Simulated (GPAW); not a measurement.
# Core-hole calculation of the Zn K edge in ZnNi (Pm-3m)

Aim: the near-edge shape at the Zn K edge of ZnNi (Pm-3m), and what the core hole does to it.

Calculated with GPAW 26.7.0; X-ray absorption from dipole matrix elements to empty bands, plane-wave PAW LDA.

The database entry behind the starting cell is an old determination (1936), so it need not match the best structure at ambient conditions.

### 1. Set-up

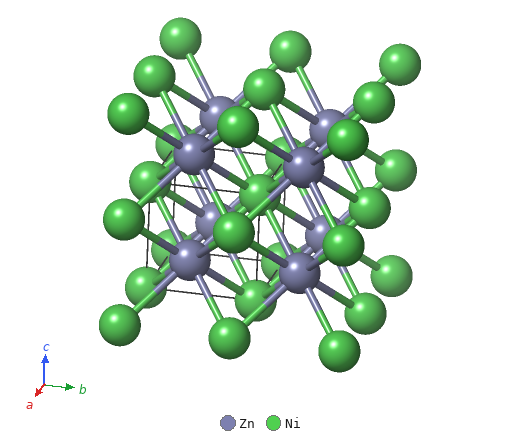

The starting structure, seen slightly off an axis (zinc blue, nickel green). 2×2×2 cells are drawn. Some periodic images of atoms are drawn too.

As a file:

```
Zn Ni
1.0
     2.90830    0.00000    0.00000
     0.00000    2.90830    0.00000
     0.00000    0.00000    2.90830
Zn Ni
1 1
Direct
  0.50000 0.50000 0.50000
  0.00000 0.00000 0.00000
```

### 2. Ground state of the crystal

A plain self-consistent run shows whether there is a gap and which moments survive; both decide the set-up of the core-hole run.

scf.py reads:

```python
import numpy as np
from ase import Atoms
from ase.parallel import parprint, paropen
from gpaw import GPAW, PW, FermiDirac, Mixer, MixerDif, setup_paths
from gpaw.test import gen
setup_paths.insert(0, '.')
gen('Zn', name='nch1s', xcname='LDA', corehole=(1, 0, 0), write_xml=True)
from gpaw.mpi import world
world.barrier()

atoms = Atoms('ZnNi',
    cell=[[2.9083, 0, 0],
     [0, 2.9083, 0],
     [0, 0, 2.9083]],
    scaled_positions=[[0.5, 0.5, 0.5],
     [0, 0, 0]],
    magmoms=[0.0, 2.0],
    pbc=True)
atoms.calc = calc = GPAW(legacy_gpaw=True, mode=PW(430, force_complex_dtype=True), xc='LDA', setups={0: 'nch1s'},
    kpts={'size': (9, 9, 9), 'gamma': True}, occupations=FermiDirac(0.05),
    charge=0, mixer=MixerDif(0.05, 8, 50), maxiter=150,
    convergence={'density': 0.0001, 'eigenstates': 1e-6}, txt='scf.txt')
energy = atoms.get_potential_energy() + calc.get_reference_energy()
ef = calc.get_fermi_level()
out = dict(energy=energy, fermi=ef, forces=atoms.get_forces().tolist(), magmoms=atoms.get_magnetic_moments().tolist())
parprint(f'all-electron energy {energy:.4f} eV, Fermi level {ef:.4f} eV')
ev = np.array([[calc.get_eigenvalues(k, s) for k in range(len(calc.get_ibz_k_points()))] for s in range(calc.get_number_of_spins())])
out['homo'], out['lumo'], out['counts'] = ev[ev < ef].max(), ev[ev > ef].min(), sorted(set((ev < ef).sum((0, 2)).tolist()))
out['filled'] = (ev[:, 0] < ef).sum(1).tolist()
import json
with paropen('out.json', 'w') as f:
    json.dump(out, f)
```

Command:

```sh
> OMP_NUM_THREADS=1 mpirun -n 2 gpaw python scf.py
```

Numbers of over 12 decimals in the logs are rounded to 6 here.

The log of the run:

```text
Input parameters:
  convergence: {density: 0.0001,
                eigenstates: 1e-06}
  kpts: {gamma: True,
         size: (9, 9, 9)}
  maxiter: 150
  mixer: {backend: pulay,
          beta: 0.05,
          method: difference,
          nmaxold: 8,
          weight: 50}
  mode: {ecut: 430.0,
         force_complex_dtype: True,
         name: pw}
  occupations: {fixmagmom: False,
                name: fermi-dirac,
                width: 0.05}
  setups: {0: nch1s}

Initialize ...

[... PAW data sets ...]

Reference energy: -90088.497574  # eV

Spin-polarized calculation.
Initial magnetic moment: 2.000000

[... convergence settings ...]
Symmetries present (total): 48
  [... symmetry matrices ...]

729 k-points: 9 x 9 x 9 Monkhorst-Pack grid
35 k-points in the irreducible part of the Brillouin zone
       k-points in crystal coordinates                weights
   0:     0.00000000    0.00000000    0.00000000          1/729
   1:     0.11111111    0.00000000    0.00000000          6/729
   2:     0.11111111    0.11111111    0.00000000         12/729
   3:     0.11111111    0.11111111    0.11111111          8/729
   4:     0.22222222    0.00000000    0.00000000          6/729
   5:     0.22222222    0.11111111    0.00000000         24/729
   6:     0.22222222    0.11111111    0.11111111         24/729
   7:     0.22222222    0.22222222    0.00000000         12/729
   8:     0.22222222    0.22222222    0.11111111         24/729
   9:     0.22222222    0.22222222    0.22222222          8/729
          ...
  34:     0.44444444    0.44444444    0.44444444          8/729

Wave functions: Plane wave expansion
  Cutoff energy: 430.000 eV
  Number of coefficients (min, max): 478, 513
  Pulay-stress correction: 0.000000 eV/Ang^3 (de/decut=0.000000)
  Using FFTW library
  Wavefunction extrapolation:
    Improved wavefunction reuse through dual PAW basis

Occupation numbers: Fermi-Dirac:
  width: 0.0500  # eV

Eigensolver
   Davidson(niter=2)

Densities:
  Coarse grid: 14*14*14 grid
  Fine grid: 28*28*28 grid
  Total Charge: 0.000000

Density mixing:
  Method: difference
  Backend: pulay
  Linear mixing parameter: 0.05
  old densities: 8
  Width of damping distribution: 1.1
  Damping of long wavelength oscillations: 50

[... Hamiltonian set-up ...]
Number of atoms: 2
Number of atomic orbitals: 21
Number of bands in calculation: 21
Number of valence electrons: 28
Bands to converge: occupied

... initialized

Initializing position-dependent things.

Density initialized from atomic densities
Creating initial wave functions:
  21 bands from LCAO basis set

Positions:
   0 Zn     1.454150    1.454150    1.454150    ( 0.0000,  0.0000,  0.0000)
   1 Ni     0.000000    0.000000    0.000000    ( 0.0000,  0.0000,  2.0000)

Unit cell:
           periodic     x           y           z      points  spacing
  1. axis:    yes    2.908300    0.000000    0.000000    14     0.2077
  2. axis:    yes    0.000000    2.908300    0.000000    14     0.2077
  3. axis:    yes    0.000000    0.000000    2.908300    14     0.2077

  Lengths:   2.908300   2.908300   2.908300
  Angles:   90.000000  90.000000  90.000000

Effective grid spacing dv^(1/3) = 0.2077

iter:   1   -11.393927                   +2.0012
iter:   2   -11.338657   -0.72  -1.61    +0.8181
iter:   3   -10.855944   -1.23  -1.74    +0.2345
iter:   4   -10.878662   -2.19  -1.71    +0.2004
iter:   5   -10.943838   -1.48  -1.92    +0.1605
iter:   6   -10.855704   -2.62  -2.44    +0.1455
iter:   7   -10.808777   -2.02  -2.04    +0.1250
iter:   8   -10.810870   -3.78  -2.56    +0.1081
iter:   9   -10.816816c  -3.77  -2.51    +0.0926
iter:  10   -10.796771   -2.79  -2.65    +0.0970
iter:  11   -10.796700   -4.54  -3.58    +0.1044
iter:  12   -10.796899c  -5.10  -3.69    +0.0563
iter:  13   -10.797302c  -4.63  -3.61    +0.0247
iter:  14   -10.796914c  -4.86  -3.50    -0.0094
iter:  15   -10.796890c  -5.73  -3.74    -0.0098
iter:  16   -10.796891c  -7.49c -4.31c   -0.0087

Converged after 16 iterations.

Dipole moment: (0.000000, 0.000000, 0.000000) |e|*Ang

Total magnetic moment: (0.000000, 0.000000, -0.008734)
Local magnetic moments:
   0 Zn ( 0.000000,  0.000000,  0.000080)
   1 Ni ( 0.000000,  0.000000, -0.009008)

Energy contributions relative to reference atoms: (reference = -90088.497574)

Kinetic:         +1.492012
Potential:       +1.990541
External:        +0.000000
XC:             -14.336452
Entropy (-ST):   -0.012486
Local:           +0.063250
SIC:             +0.000000
--------------------------
Free energy:    -10.803134
Extrapolated:   -10.796891

Spin contamination: 0.000361 electrons
Showing only first 2 kpts
                      Up                     Down
 Kpt  Band  Eigenvalues  Occupancy  Eigenvalues  Occupancy
  0    12      6.40151    1.00000      6.39482    1.00000
  0    13      6.40151    1.00000      6.39482    1.00000
  0    14     14.28700    0.00000     14.28638    0.00000
  0    15     14.28700    0.00000     14.28638    0.00000

  1    12      6.29526    1.00000      6.28867    1.00000
  1    13      6.39294    1.00000      6.38625    1.00000
  1    14     12.61139    0.00000     12.60998    0.00000
  1    15     14.66759    0.00000     14.66687    0.00000

Fermi level: 7.28933

No gap
No difference between direct/indirect transitions

Forces in eV/Ang:
  0 Zn    0.00000    0.00000    0.00000
  1 Ni   -0.00000    0.00000    0.00000
Scalar-relativistic atomic LDA calculation for Zn (Zinc, Z=30)
Core hole in 1s state (1s occupation: 2.0)
600 radial gridpoints.
|------------------------------------------------|
|------------------------------------------------|
[... the atom generator's iteration count ...]

Energy contributions:
-------------------------
Kinetic:    +1820.136505
XC:           -68.759408
Potential:  -3544.299429
-------------------------
Total:      -1792.922333

state      eigenvalue         ekin         rmax
-----------------------------------------------
1s^2.0 :  -349.206168   449.580746        0.033
2s^2.0 :   -42.473795    85.129008        0.190
2p^6.0 :   -36.877768    83.147768        0.152
3s^2.0 :    -4.724967    18.930386        0.589
3p^6.0 :    -3.060180    16.736648        0.592
3d^10.0:    -0.383140    11.061255        0.564
4s^2.0 :    -0.228494     1.468588        2.078
4p^0.0 :    -0.045217     0.573191        3.031
-----------------------------------------------
(units: Bohr and Hartree)

Generating PAW setup
Kinetic energy of the core from tauc = 1724.019189
Cutoffs:
rc(s)=2.430
rc(p)=2.400
rc(d)=2.230
rc(vbar)=2.260
rc(comp)=2.200
rc(nct)=2.430

Kinetic energy of the core states: 1706.586777
Charge: 0.0
Core electrons: 18.0
Valence electrons: 12.0
Pseudo-core charge: 0.107007
Shape function alpha=2.066
Pseudo-electron charge 3.914685
state    eigenvalue         norm
--------------------------------
4s(2) :    -0.228494     1.130383
*s    :     0.771506
4p(0) :    -0.045217     1.008310
*p    :     0.954783
3d(10):    -0.383140     0.154691
*d    :     0.616860
--------------------------------

Diagonalizing with gridspacing h=0.050

state   all-electron     PAW
-------------------------------
4s:      -0.228494    -0.228671
4p:      -0.045217    -0.045275
3d:      -0.383140    -0.383726
*f:                    0.072913
-------------------------------
all-electron energy -90099.2945 eV, Fermi level 7.2893 eV
```

The job ended after 12 s (2 MPI ranks of Arm Neoverse V2, shared host; peak memory 0.18 GiB; 21 s of CPU time).

The mesh shows no gap, so the system is treated as a metal and the core electron is put at the Fermi level (neutral cell).

### 3. Spectrum without a core hole, Zn atom 1

Without a hole the spectrum is the empty density of states of the right symmetry on the absorber, weighted by matrix elements. It needs only the small cell and serves as the baseline. The data set with a hole of occupation 0 only carries the core orbital.

The absorber has 8 Ni at 2.52 Å and 6 Zn at 2.91 Å (cube and octahedron, as in bcc, site symmetry m-3m).

xas.py reads:

```python
import numpy as np
from ase import Atoms
from ase.parallel import parprint, paropen
from gpaw import GPAW, PW, FermiDirac, Mixer, MixerDif, setup_paths
from gpaw.test import gen
setup_paths.insert(0, '.')
gen('Zn', name='nch1s', xcname='LDA', corehole=(1, 0, 0), write_xml=True)
from gpaw.mpi import world
world.barrier()

atoms = Atoms('ZnNi',
    cell=[[2.9083, 0, 0],
     [0, 2.9083, 0],
     [0, 0, 2.9083]],
    scaled_positions=[[0.5, 0.5, 0.5],
     [0, 0, 0]],
    magmoms=[0.0, 2.0],
    pbc=True)
atoms.calc = calc = GPAW(legacy_gpaw=True, mode=PW(430, force_complex_dtype=True), xc='LDA', setups={0: 'nch1s'},
    kpts={'size': (12, 12, 12), 'gamma': True}, occupations=FermiDirac(0.1),
    charge=0, mixer=MixerDif(0.05, 8, 50), maxiter=150,
    convergence={'density': 0.0001, 'eigenstates': 1e-6}, txt='scf.txt')
energy = atoms.get_potential_energy() + calc.get_reference_energy()
ef = calc.get_fermi_level()
out = dict(energy=energy, fermi=ef, forces=atoms.get_forces().tolist(), magmoms=atoms.get_magnetic_moments().tolist())
parprint(f'all-electron energy {energy:.4f} eV, Fermi level {ef:.4f} eV')
ev = np.array([[calc.get_eigenvalues(k, s) for k in range(len(calc.get_ibz_k_points()))] for s in range(calc.get_number_of_spins())])
out['homo'], out['lumo'], out['counts'] = ev[ev < ef].max(), ev[ev > ef].min(), sorted(set((ev < ef).sum((0, 2)).tolist()))
out['filled'] = (ev[:, 0] < ef).sum(1).tolist()

from ase.units import Ha
from gpaw.xas import dipole_matrix_elements
nb = int(calc.get_number_of_electrons() / 2) + 23
top = nb
nscf = calc.fixed_density(kpts={'size': (6, 6, 6), 'gamma': True},
    convergence={'eigenstates': 1.0}, txt='nscf.txt')
nscf.diagonalize_full_hamiltonian(nbands=nb)
cell = atoms.cell.array
ops = [cell.T @ U.T @ np.linalg.inv(cell.T) for U in nscf.wfs.kd.symmetry.op_scc]
E = np.arange(-25, 34, 0.1)
fwhm = np.interp(E, [4, 25], [1.67, 3.5])
Y, X, zero, highest = 0, 0, 1e9, 1e9
for spin in range(nscf.get_number_of_spins()):
    wfs = nscf.wfs
    A = dipole_matrix_elements(wfs.setups[0])
    eps = np.zeros((wfs.kd.nibzkpts, nb))
    d = np.zeros((3, A.shape[1], wfs.kd.nibzkpts, nb), complex)
    for kpt in wfs.kpt_u:
        if kpt.s == spin and 0 in kpt.P_ani:
            eps[kpt.k] = kpt.eps_n * Ha
            d[:, :, kpt.k] = (kpt.weight * wfs.nspins / 2) ** 0.5 * np.inner(A, kpt.P_ani[0])
    world.sum(eps)
    world.sum(d)
    T = np.einsum('amkn,bmkn->abkn', d, d.conj()).real
    T = sum(np.einsum('ai,ijkn,bj->abkn', R, T, R) for R in ops) / len(ops)
    empty = eps > ef
    zero, highest = min(zero, eps[empty].min()), min(highest, eps[:, top - 1].min())
    lines = [(eps, T, empty)] if spin == 0 else lines + [(eps, T, empty)]
for eps, T, empty in lines:
    f = np.einsum('aakn->akn', T).reshape(3, -1)
    x = eps.ravel() - zero
    w = np.interp(x, E, fwhm) / 2.35482
    g = np.exp(-0.5 * ((E[:, None] - x) / w) ** 2) / (w * (2 * np.pi) ** 0.5)
    Y = Y + (f * empty.ravel()) @ g.T
    X = X + (f * ~empty.ravel()) @ g.T
out.update(E=E.round(2).tolist(), xas=Y.tolist(), xes=X.tolist(), zero=zero, valid=highest - zero, nk=len(eps), nb=nb)
for i in range(0, len(E), 10):
    parprint(f'{E[i]:7.2f}', *(f'{v:10.3e}' for v in Y[:, i]))
import json
with paropen('out.json', 'w') as f:
    json.dump(out, f)
```

Command:

```sh
> OMP_NUM_THREADS=1 mpirun -n 2 gpaw python xas.py
```

The log of the run:

```text
Input parameters:
  convergence: {density: 0.0001,
                eigenstates: 1e-06}
  kpts: {gamma: True,
         size: (12, 12, 12)}
  maxiter: 150
  mixer: {backend: pulay,
          beta: 0.05,
          method: difference,
          nmaxold: 8,
          weight: 50}
  mode: {ecut: 430.0,
         force_complex_dtype: True,
         name: pw}
  occupations: {fixmagmom: False,
                name: fermi-dirac,
[...]
4s:      -0.228494    -0.228671
4p:      -0.045217    -0.045275
3d:      -0.383140    -0.383726
*f:                    0.072913
-------------------------------
all-electron energy -90099.3034 eV, Fermi level 7.3028 eV
 -25.00 5.283e-254 5.283e-254 5.283e-254
 -24.00 3.032e-244 3.032e-244 3.032e-244
 -23.00 1.121e-234 1.121e-234 1.121e-234
 -22.00 1.777e-217 1.777e-217 1.777e-217
[...]
32.00  3.557e-07  3.557e-07  3.557e-07
  33.00  4.111e-07  4.111e-07  4.111e-07
[key lines of the parts left out:]
Converged after 14 iterations.
Dipole moment: (-0.000000, -0.000000, 0.000000) |e|*Ang
Free energy:    -10.822829
Fermi level: 7.30283
```

The job ended after 22 s (2 MPI ranks; peak memory 0.25 GiB).

The Zn K spectrum, Zn atom 1, no core hole (energy from the lowest empty level; intensity scaled to a mean of 1 over the first 20 eV):

```
E (eV)  intensity
  -2.0       0.00
  -0.5       0.12
   1.0       0.52
   2.5       0.28
   4.0       0.56
   5.5       0.77
   7.0       1.03
   8.5       1.28
  10.0       1.23
  11.5       1.07
  13.0       1.33
  14.5       1.09
  16.0       1.17
  17.5       1.62
  19.0       1.19
  20.5       0.72
  22.0       0.82
  23.5       0.97
  25.0       1.01
  26.5       1.05
  28.0       0.97
  29.5       0.85
  31.0       0.95
```

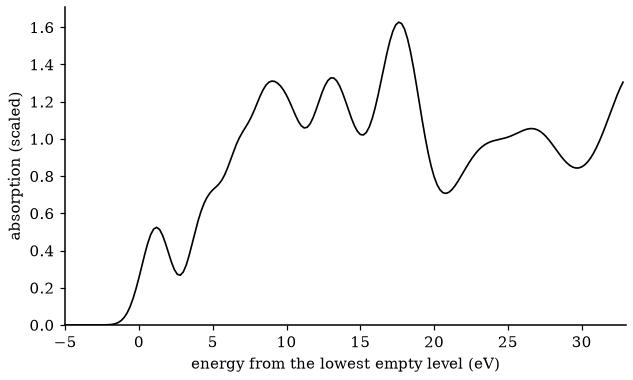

The Zn K edge, Zn atom 1, no core hole: main maxima at 9.0, 13.0 and 17.6 eV.

Main maxima below 30 eV (height): 1.2 eV (0.52), 9.0 eV (1.31), 13.0 eV (1.33), 17.6 eV (1.63) and 26.6 eV (1.06). A K edge sees empty p states on the absorber.

The same matrix elements for filled bands give the Zn K emission of Zn atom 1 (ground-state approximation; energy from the lowest empty level, largest value 1):

```
E (eV)  emission
 -24.0      0.00
 -22.5      0.00
 -21.0      0.00
 -19.5      0.00
 -18.0      0.00
 -16.5      0.00
 -15.0      0.00
 -13.5      0.00
 -12.0      0.00
 -10.5      0.00
  -9.0      0.04
  -7.5      0.17
  -6.0      0.20
  -4.5      0.37
  -3.0      0.92
  -1.5      0.69
   0.0      0.17
   1.5      0.01
   3.0      0.00
```

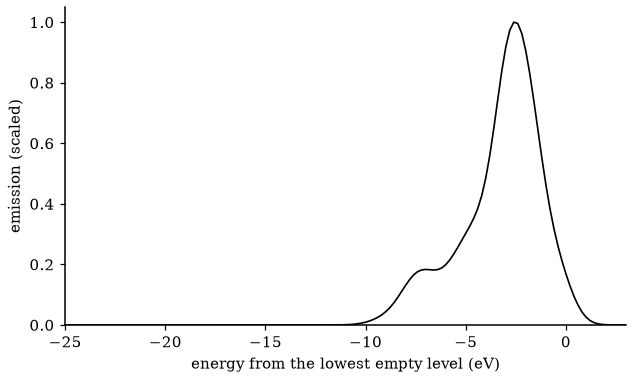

X-ray emission from the filled bands.

Emission maxima: -2.6 eV (1.00).

### 4. Reference energy of the supercell

The photon energy needs a difference of total energies, so the cell and mesh of the coming hole run are first run without a hole.

scf.py: that of step 2 with these lines changed.

```diff
@@ -10,12 +10,26 @@
 
-atoms = Atoms('ZnNi',
-    cell=[[2.9083, 0, 0],
-     [0, 2.9083, 0],
-     [0, 0, 2.9083]],
-    scaled_positions=[[0.5, 0.5, 0.5],
-     [0, 0, 0]],
-    magmoms=[0.0, 2.0],
+atoms = Atoms('Zn8Ni8',
+    cell=[[5.8166, 0, 0],
+     [0, 5.8166, 0],
+     [0, 0, 5.8166]],
+    scaled_positions=[[0.25, 0.25, 0.25],
+     [0.25, 0.25, 0.75],
+     [0.25, 0.75, 0.25],
+     [0.75, 0.25, 0.25],
+     [0.25, 0.75, 0.75],
+     [0.75, 0.25, 0.75],
+     [0.75, 0.75, 0.25],
+     [0.75, 0.75, 0.75],
+     [0, 0, 0],
+     [0, 0, 0.5],
+     [0, 0.5, 0],
+     [0.5, 0, 0],
+     [0, 0.5, 0.5],
+     [0.5, 0, 0.5],
+     [0.5, 0.5, 0],
+     [0.5, 0.5, 0.5]],
+    magmoms=[0.0, 0.0, 0.0, 0.0, 0.0, 0.0, 0.0, 0.0, 2.0, 2.0, 2.0, 2.0, 2.0, 2.0, 2.0, 2.0],
     pbc=True)
 atoms.calc = calc = GPAW(legacy_gpaw=True, mode=PW(430, force_complex_dtype=True), xc='LDA', setups={0: 'nch1s'},
-    kpts={'size': (9, 9, 9), 'gamma': True}, occupations=FermiDirac(0.05),
+    kpts={'size': (3, 3, 3), 'gamma': True}, occupations=FermiDirac(0.1),
     charge=0, mixer=MixerDif(0.05, 8, 50), maxiter=150,
```

Command:

```sh
> OMP_NUM_THREADS=1 mpirun -n 2 gpaw python scf.py
```

The log of the run:

```text
Input parameters:
  convergence: {density: 0.0001,
                eigenstates: 1e-06}
  kpts: {gamma: True,
         size: (3, 3, 3)}
  maxiter: 150
  mixer: {backend: pulay,
          beta: 0.05,
          method: difference,
          nmaxold: 8,
          weight: 50}
  mode: {ecut: 430.0,
         force_complex_dtype: True,
         name: pw}
  occupations: {fixmagmom: False,
                name: fermi-dirac,
[...]
*s    :     0.771506
4p(0) :    -0.045217     1.008310
*p    :     0.954783
3d(10):    -0.383140     0.154691
*d    :     0.616860
--------------------------------

Diagonalizing with gridspacing h=0.050

state   all-electron     PAW
-------------------------------
4s:      -0.228494    -0.228671
4p:      -0.045217    -0.045275
3d:      -0.383140    -0.383726
*f:                    0.072913
-------------------------------
all-electron energy -720794.3538 eV, Fermi level 7.2367 eV
[key lines of the parts left out:]
Converged after 17 iterations.
Dipole moment: (-0.000000, -0.000000, -0.000000) |e|*Ang
Free energy:    -86.552936
Fermi level: 7.23669
```

The job ended after 2.2 min (2 MPI ranks; peak memory 0.56 GiB).

Reference energy: -720794.354 eV with the cores included.

(Part 1 of 3 ends here.)

[Banner, clock and machine lines of the logs are left out without a mark of their own.]

[Logs are printed without paths, hosts, clocks, repeated set-up lines and the standing remarks that a program may print on its own settings, such as how far it seeks lower states.]

[Hosts, paths, dates, database ids (printed as entryN), source tags and the programs' standing remarks are cut or masked in the printed files.]

[Lists of maxima count a maximum above −3 eV only where it reaches 4 % of the highest in the window and stands out from its surroundings by 2 % of it (1.5 % where it reaches 55 %); shoulders and weaker maxima are passed over, and of the rest the first, up to two pre-edge ones and the few strongest are named.]
